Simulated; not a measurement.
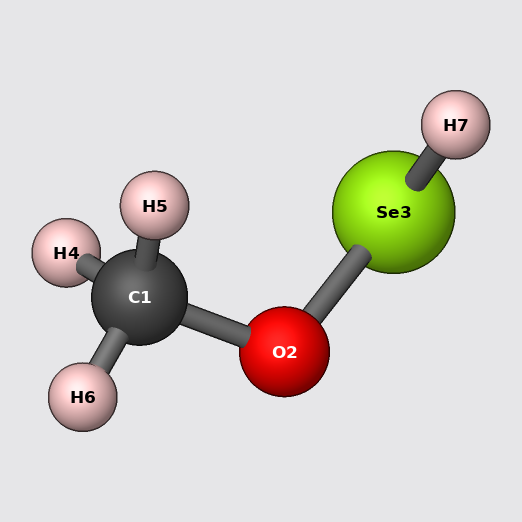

The questions are on Mulliken charges. Computed geometry: PBE0-D4/def2-TZVP optimisation. No frequency run is at hand to confirm it as a minimum. Method: RKS PBE0-D4/def2-TZVP.

### Which atom carries the highest charge (most positive or least negative)?

H4, H6 (0.13 e).

### And the lowest?

O2 (−0.33 e).

Give the Mulliken charges atom by atom.

```csv
atom,value (e)
C1,−0.19
O2,−0.33
Se3,0.03
H4,0.13
H5,0.11
H6,0.13
H7,0.11
```

Mulliken values depend strongly on the basis set and can even reverse the polarity of a bond.

Cost: the PBE0-D4/def2-TZVP relaxation behind this (7 atoms in its input) took 24 s on 2 threads of Arm Neoverse V1. The host was shared, and the program was a development build.
